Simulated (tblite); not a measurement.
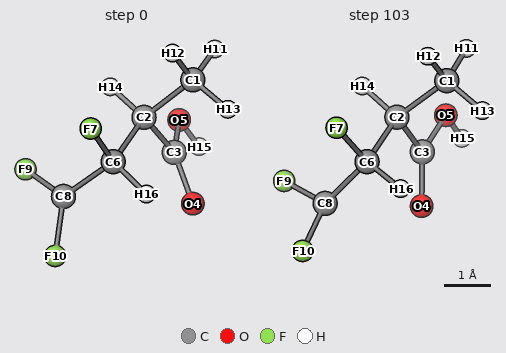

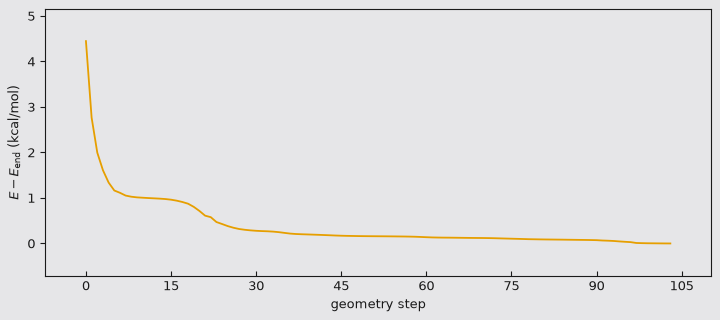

First and last geometry of a relaxation of C$_{5}$H$_{6}$F$_{3}$O$_{2}$ (multiplicity 2), with the history of the run. A ball-and-stick model, seen from a free direction.

Level of theory: GFN2-xTB geometry optimisation, gas phase (tblite 0.8.0). 

Read the history and describe the run.

Answer. It converged. O4 moves most after the best rigid fit: 0.59 Å. Largest moves by element: O 0.59 Å, F 0.34 Å, H 0.29 Å, C 0.25 Å. Some distances before and after: C6–F7 1.370 → 1.404 Å, C8–F10 1.359 → 1.331 Å, C8–F9 1.357 → 1.336 Å, C1–H13 1.107 → 1.088 Å. Bond angles that change, for instance: F9–C8–F10 119.1° → 110.5°, C3–O5–H15 104.9° → 110.7°, C1–C2–C3 107.8° → 110.6°. Among other motions, groups turn about C2–C3 by about 25°. The energy falls by 4.45 kcal/mol in 103 geometry steps.

Timing: the GFN2-xTB geometry optimisation behind this (16 atoms in its input) needed 0.68 s (wall time) on one thread of Arm Neoverse V1, with a peak memory of 0.18 GiB. The host was shared with other jobs, which can slow a run.
